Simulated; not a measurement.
# CH₅AlBCl (SMILES [BH2][Al]([CH3])[Cl]): what the fields show

```yaml
atoms:
  - { symbol: B, position_ang: [-0.7171, 1.8114, -0.7383] }
  - { symbol: Al, position_ang: [-0.1196, -0.2315, -0.5235] }
  - { symbol: C, position_ang: [0.6439, -1.1156, 1.0310] }
  - { symbol: Cl, position_ang: [-0.4071, -1.4770, -2.2455] }
  - { symbol: H, position_ang: [-1.2022, 2.2266, -1.7786] }
  - { symbol: H, position_ang: [-0.5983, 2.6286, 0.1640] }
  - { symbol: H, position_ang: [-0.0495, -1.0438, 1.9002] }
  - { symbol: H, position_ang: [0.8636, -2.1880, 0.8458] }
  - { symbol: H, position_ang: [1.5862, -0.6108, 1.3449] }
```

All numbers below come from RKS LDA/cc-pVDZ.

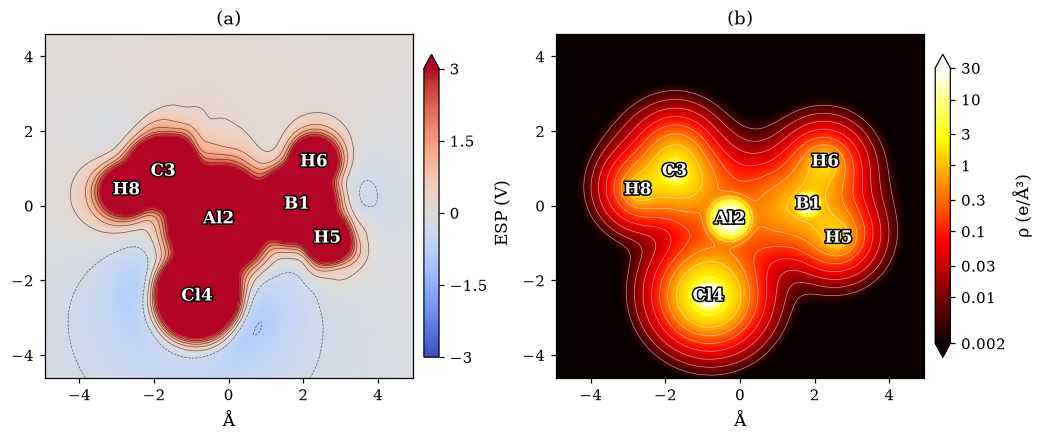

Figure 1. (a) molecular electrostatic potential; (b) electron density on the plane of atoms H5, B1 and H6.

### Interpret the plot.

The section cuts through B, Al, C, Cl and H sites. C–Al (1.94 Å): the density is about 0.69 e/Å³ at the midpoint. Al–B (2.14 Å): the density is about 0.56 e/Å³ at the midpoint. Al–Cl (2.14 Å): ρ is about 0.64 e/Å³ halfway. C–H (1.11 Å): ρ is about 1.8 e/Å³ halfway. B–H (1.22 Å): ρ at the midpoint is about 1.2 e/Å³. In this plane, outside the dense part of the molecule, the potential is most negative (−0.8 V) near Cl4.

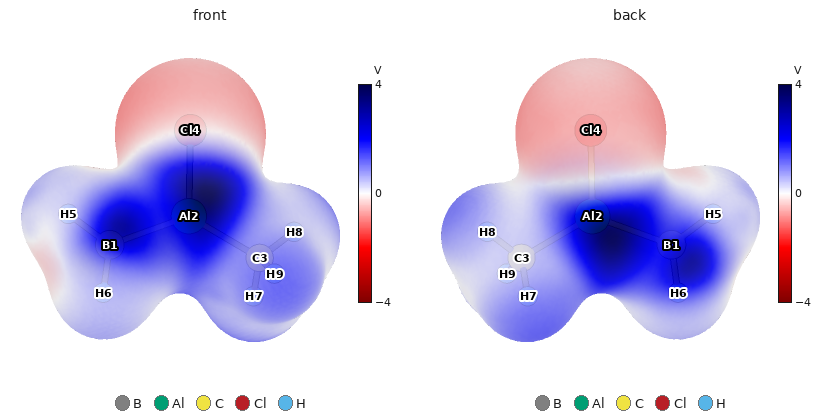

Figure 2. The electrostatic potential painted on the density surface at 0.004 e/bohr³, seen from the front and from behind; the colour scale runs from red (negative) to blue (positive).

### Where is the surface potential most negative and most positive?

The most negative region (about −0.8 V) lies over Cl4, the most positive (about +3.9 V) over Al2.

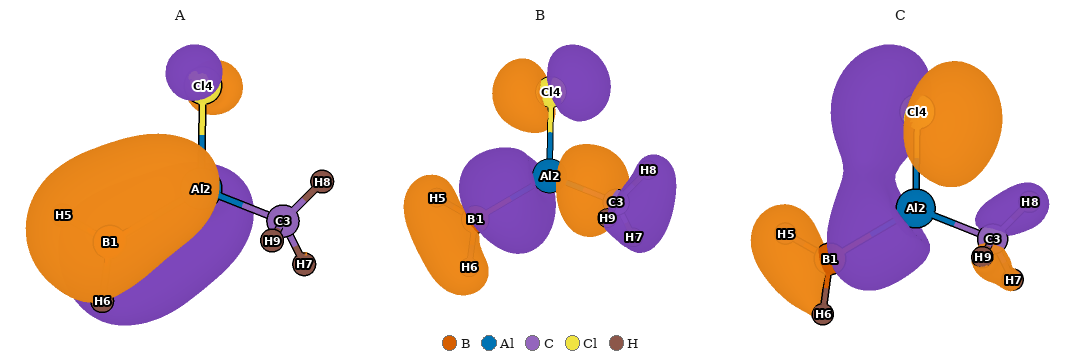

Figure 3. Three frontier orbitals at ±0.08 Å⁻³ᐟ² (orange and purple are the two phases), in no order.

### Order the three orbitals by energy and name them.

C is the HOMO−1 (−7.54 eV). By Hirshfeld shares it lies mainly on Cl4 (about 70 %), Al2 (about 15 %) and B1 (about 10 %); largely a lone pair of Cl4. B is the HOMO (−6.31 eV). It lies mainly on B1 (about 30 %), Al2 (about 20 %), C3 (about 20 %) and Cl4 (about 15 %). A is the LUMO (−4.19 eV). Its weight (Hirshfeld) is mainly on B1 (about 60 %) and Al2 (about 25 %).

### What is the HOMO–LUMO gap?

2.12 eV between the orbital energies.

Time and hardware: the LDA/cc-pVDZ relaxation behind this (9 atoms in its input) took 13 s on one thread of Intel Xeon 6975P-C (Granite Rapids), with a peak memory of 0.16 GiB. Command: `dft run input.yaml --threads 1 --pin off --max-ram 2048MiB --backend cpu --events-out ev --progress --plain --runs-dir out`. The host was shared, so the time is rough. The program was a development build.
